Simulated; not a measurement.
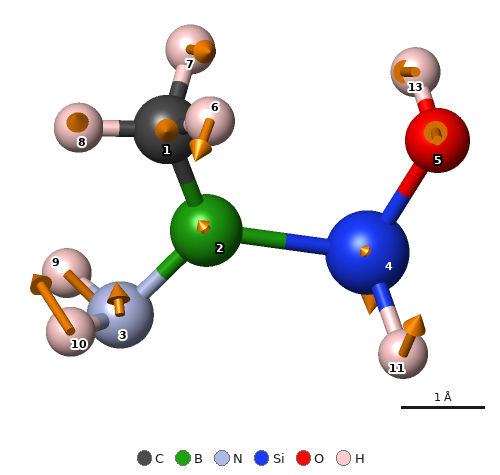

A relaxation of CH₈BNOSi. The starting structure is drawn; orange arrows show the displacements, at their true length. The two geometries are superimposed by the best rigid fit.

Style: ball-and-stick. Shown at a tilt.

The run was meant to prepare an end point of a later path (inversion) calculation, from a guessed geometry; whether the relaxed structure still is that end point isn't judged here.

Computed with RKS PBE/def2-SVP.

Input
```yaml
crystal:
  periodic: [false, false, false]
  atoms:
    - { symbol: C, position_ang: [-1.6316, 0.0545, -0.1295] }
    - { symbol: B, position_ang: [-0.2219, -0.5212, -0.091] }
    - { symbol: "N", position_ang: [-0.0343, -1.985, -0.4406] }
    - { symbol: Si, position_ang: [1.3672, 0.6147, 0.3996] }
    - { symbol: O, position_ang: [0.7545, 2.1925, 0.7145] }
    - { symbol: H, position_ang: [-1.951, 0.5096, 0.8585] }
    - { symbol: H, position_ang: [-1.6811, 0.9269, -0.8784] }
    - { symbol: H, position_ang: [-2.3725, -0.6643, -0.4432] }
    - { symbol: H, position_ang: [-0.35067, -2.08419, -1.41361] }
    - { symbol: H, position_ang: [-0.78905, -2.51932, 0.1363] }
    - { symbol: H, position_ang: [1.925, 0.0488, 1.6246] }
    - { symbol: H, position_ang: [2.2821, 0.637, -0.6851] }
    - { symbol: H, position_ang: [0.4405, 2.5892, -0.1666] }
basis:
  gaussian: { orbitals: def2-SVP }
hamiltonian:
  xc: pbe
relax:
  f_tol: 0.015
  max_steps: 40
output:
  orbitals: {}
```

Command:
```bash
dft run input.yaml --threads 2 --pin off --max-ram 3072MiB --backend cpu --events-out ev --progress --plain --runs-dir out
```

Question: Which element moves most?

Answer: Hydrogen: up to 1.19 Å, against 0.71 Å for oxygen.

Question: What happened in the run?

Answer: H10 moves most after the best rigid fit: 1.19 Å. By element the largest moves are H 1.19 Å, O 0.71 Å, N 0.43 Å, C 0.40 Å, B 0.17 Å, Si 0.12 Å. Among the contacts that change: B2–N3 1.517 → 1.403 Å, Si4–H12 1.419 → 1.522 Å, N3–H10 1.090 → 1.024 Å, C1–B2 1.523 → 1.583 Å. Bond angles that change, for instance: B2–N3–H9 105.9° → 123.9°, B2–N3–H10 105.4° → 123.1°, H9–N3–H10 103.9° → 113.0°. Among other motions, groups turn about B2–Si4 by about 45°, Si4–O5 by about 20°. The energy falls by 40.8 kcal/mol in 19 accepted moves (20 points after the start). Largest force component: 2.2 eV/Å at the start, 0.01 eV/Å at the end. The line search rejected the trial step at point 10 of the run, counted from 0. The run took 36 s on 2 threads of Intel(R) Xeon(R) Platinum 8488C (Sapphire Rapids) (shared host), peak memory 0.3 GiB.
